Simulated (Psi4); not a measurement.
**Property calculation, with input and output: CHAlFO (charge +1)**

The run: property calculation of CHAlFO, charge +1, SMILES [O+]#[C][AlH][F]. Method and program: B3LYP*/6-311G(2df,2pd), RKS (Psi4 1.11).

The run did not end well. The geometry comes from this level: GFN2-xTB.

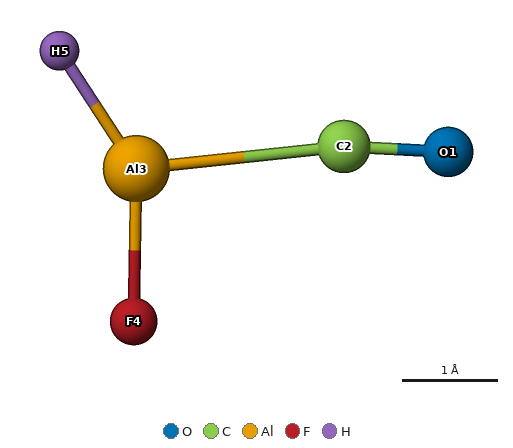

*The structure (ball-and-stick view, seen on its broad side; atoms are numbered from 1 in the order of the input). Sticks mark near contacts.*

Input (chalfo.py)
```python
import psi4

psi4.set_memory('1600 MB')
psi4.set_num_threads(1)
psi4.core.set_output_file('run.log', False)

m = psi4.geometry("""
1 1
O      0.875470    -1.765280     1.316800
C      0.590070    -0.886690     0.714870
Al    -0.292060     0.719910    -0.510680
F     -1.742320     0.033220    -0.702740
H      0.568840     1.898850    -0.818240
symmetry c1
""")

psi4.set_options(dict(basis='6-311G(2df,2pd)', diis=False, maxiter=100))

e, wfn = psi4.energy("B3LYPS", molecule=m, return_wfn=True)
psi4.oeprop(wfn, "NO_OCCUPATIONS", "DIPOLE", "ESP_AT_NUCLEI", title="B3LYPS")
print('E =', round(e, 9))
```

Launched with:
```bash
python chalfo.py
```

What the program printed
```
=> Loading Basis Set <=

    Name: 6-311G(2DF,2PD)
    Role: ORBITAL
    Keyword: BASIS

         ---------------------------------------------------------
                                   SCF
                              RKS Reference
                        1 Threads,   1525 MiB Core
         ---------------------------------------------------------

  ==> Geometry <==

    Molecular point group: c1
    Full point group: C1

    Geometry (in Angstrom), charge = 1, multiplicity = 1:

       Center              X                  Y                   Z               Mass
    ------------   -----------------  -----------------  -----------------  -----------------
         O            1.133187202182    -1.539805695029     1.294314395973    15.994914619570
         C            0.847787202182    -0.661215695029     0.692384395973    12.000000000000
         AL          -0.034342797818     0.945384304971    -0.533165604027    26.981538530000
         F           -1.484602797818     0.258694304971    -0.725225604027    18.998403162730
         H            0.826557202182     2.124324304971    -0.840725604027     1.007825032230

  Running in c1 symmetry.

  Rotational constants: A =      0.53339  B =      0.10268  C =      0.08610 [cm^-1]
  Rotational constants: A =  15990.52638  B =   3078.18763  C =   2581.29360 [MHz]
  Nuclear repulsion =  125.006586218126358

  Charge       = 1
  Multiplicity = 1
  Electrons    = 36
  Nalpha       = 18
  Nbeta        = 18

  ==> Algorithm <==

  SCF Algorithm Type is DF.
  DIIS disabled.
  MOM disabled.
  Fractional occupation disabled.
  Guess Type is SAD.
  Energy threshold   = 1.00e-06
  Density threshold  = 1.00e-06
  Integral threshold = 1.00e-12

  ==> Primary Basis <==

  Basis Set: 6-311G(2DF,2PD)
    Blend: 6-311G(2DF,2PD)
    Number of shells: 50
    Number of basis functions: 142
    Number of Cartesian functions: 163
    Spherical Harmonics?: true
    Max angular momentum: 3

  ==> DFT Potential <==

   => LibXC <=

    Version 7.1.2

   => Composite Functional: B3LYPS <=

    B3LYPs Hyb-GGA Exchange-Correlation Functional

    Deriv               =              1
    GGA                 =           TRUE
    Meta                =          FALSE

    Exchange Hybrid     =           TRUE
    MP2 Hybrid          =          FALSE

   => Exchange Functionals <=

    0.1300   Slater exchange
    0.7200         Becke 88

   => Exact (HF) Exchange <=

    0.1500               HF

   => Correlation Functionals <=

    0.1900   Vosko, Wilk & Nusair (VWN5_RPA)
    0.8100   Lee, Yang & Parr

   => LibXC Density Thresholds  <==

    XC_HYB_GGA_XC_B3LYPS:  1.00E-15

   => Molecular Quadrature <=

    Radial Scheme          =       TREUTLER
    Pruning Scheme         =           NONE
    Nuclear Scheme         =       TREUTLER

    Blocking Scheme        =         OCTREE
    BS radius alpha        =              1
    Pruning alpha          =              1
    Radial Points          =             75
    Spherical Points       =            302
    Total Points           =         109901
    Total Blocks           =            873
    Max Points             =            256
    Max Functions          =            137
    Weights Tolerance      =       1.00E-15

   => Loading Basis Set <=

    Name: (6-311G(2DF,2PD) AUX)
    Role: JKFIT
    Keyword: DF_BASIS_SCF

  ==> Integral Setup <==

  DFHelper Memory: AOs need 0.059 GiB; user supplied 0.818 GiB.
  SCF_SUBTYPE=INCORE selected. In-core MEM_DF algorithm will be used.
  Using in-core AOs.

  ==> MemDFJK: Density-Fitted J/K Matrices <==

    J tasked:                   Yes
    K tasked:                   Yes
    wK tasked:                   No
    Memory [MiB]:               837
    Algorithm:                 Core
    Schwarz Cutoff:           1E-12
    Mask sparsity (%):       7.8754
    Fitting Condition:        1E-10

   => Auxiliary Basis Set <=

  Basis Set: (6-311G(2DF,2PD) AUX)
    Blend: CC-PVTZ-JKFIT
    Number of shells: 122
    Number of basis functions: 388
    Number of Cartesian functions: 468
    Spherical Harmonics?: true
    Max angular momentum: 4

  Cached 100.0% of DFT collocation blocks in 0.299 [GiB].

  Minimum eigenvalue in the overlap matrix is 2.4121950472E-03.
  Reciprocal condition number of the overlap matrix is 5.7422976097E-04.
    Using symmetric orthogonalization.

  ==> Pre-Iterations <==

  SCF Guess: Superposition of Atomic Densities via on-the-fly atomic UHF (no occupation information).

   -------------------------
    Irrep   Nso     Nmo
   -------------------------
     A        142     142
   -------------------------
    Total     142     142
   -------------------------

  ==> Iterations <==

                           Total Energy        Delta E     RMS |[F,P]|

   @DF-RKS iter SAD:  -455.37377816212057   -4.55374e+02   0.00000e+00
   @DF-RKS iter   1:  -455.76367040111870   -3.89892e-01   4.40160e-03 ADIIS
   @DF-RKS iter   2:  -455.31704552540356    4.46625e-01   9.24758e-03 ADIIS
   @DF-RKS iter   3:  -455.85963802076549   -5.42592e-01   2.04861e-03 ADIIS
   @DF-RKS iter   4:  -455.86391676036806   -4.27874e-03   1.79755e-03 ADIIS
   @DF-RKS iter   5:  -455.88147017557299   -1.75534e-02   5.43136e-04 ADIIS
   @DF-RKS iter   6:  -455.87551083799269    5.95934e-03   1.05992e-03 ADIIS
   @DF-RKS iter   7:  -455.88322472243107   -7.71388e-03   2.51621e-04 ADIIS
   @DF-RKS iter   8:  -455.88363865164399   -4.13929e-04   7.74681e-05
   @DF-RKS iter   9:  -455.88341720690147    2.21445e-04   1.93444e-04 ADIIS
[... 81 lines of further cycles ...]
   @DF-RKS iter  91:  -455.88357697838012    8.73755e-05   1.19358e-04 ADIIS
   @DF-RKS iter  92:  -455.88367633605077   -9.93577e-05   1.75680e-05
   @DF-RKS iter  93:  -455.88366277153909    1.35645e-05   4.70229e-05
   @DF-RKS iter  94:  -455.88356465239832    9.81191e-05   1.26376e-04 ADIIS
   @DF-RKS iter  95:  -455.88366616755440   -1.01515e-04   4.16239e-05
   @DF-RKS iter  96:  -455.88358923785790    7.69297e-05   1.11896e-04 ADIIS
   @DF-RKS iter  97:  -455.88367339429715   -8.41564e-05   2.68276e-05
   @DF-RKS iter  98:  -455.88364148669893    3.19076e-05   7.20728e-05
   @DF-RKS iter  99:  -455.88341387599985    2.27611e-04   1.92673e-04 ADIIS
   @DF-RKS iter 100:  -455.88367722707864   -2.63351e-04   1.35319e-05

PsiException: Could not converge SCF iterations in 100 iterations.

  Failed to converge.
```

Standard output
```
Traceback (most recent call last):
  [frames left out]
psi4.driver.p4util.exceptions.SCFConvergenceError: Could not converge SCF iterations in 100 iterations.
```

Outcome

- outcome: not converged
- hardware: 1 thread of Intel Xeon (Granite Rapids), 64 GiB of memory available, shared host
- wall time: 24 s
- peak memory: 0.57 GiB

What went wrong

Settings chosen away from the usual ones: diis set to false. The run did not converge: “psi4.driver.p4util.exceptions.SCFConvergenceError: Could not converge SCF iterations in 100 iterations.” Its last values are not results.
